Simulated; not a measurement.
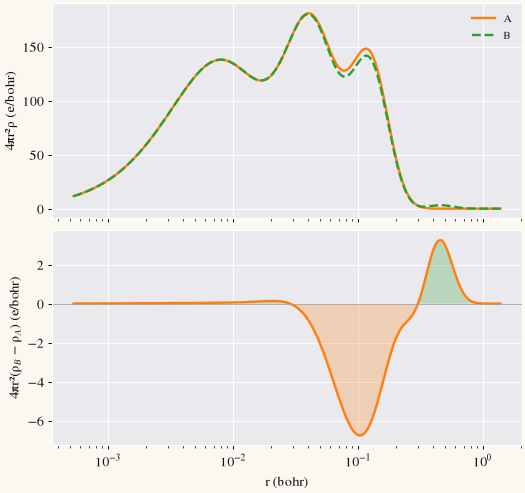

The Am⁶⁸⁺ ion was computed in two configurations: [Ar] 3d8 5f1 (high spin); [Ar] 3d9 (high spin). Computed with the in-house radial solver: scalar-relativistic Kohn-Sham, PBE, spin-polarised, spherical densities, point nucleus.

The plot shows both radial densities and the radial density of run B less that of run A; on the logarithmic r axis, areas aren't charges.

Q: Which run is A and which is B? Where does the charge move?

Answer: A is [Ar] 3d9 (high spin); B is [Ar] 3d8 5f1 (high spin). B holds 0.81 electrons more than A where the difference is positive (most at r = 0.45 bohr) and 0.81 electrons fewer where it is negative (most at r = 0.10 bohr), with no net change. The energy of B less that of A is 5631 eV.

Cost: of two timed runs behind this, the shorter took 0.22 s of wall time and the longer 0.23 s, on one thread (processor not recorded).
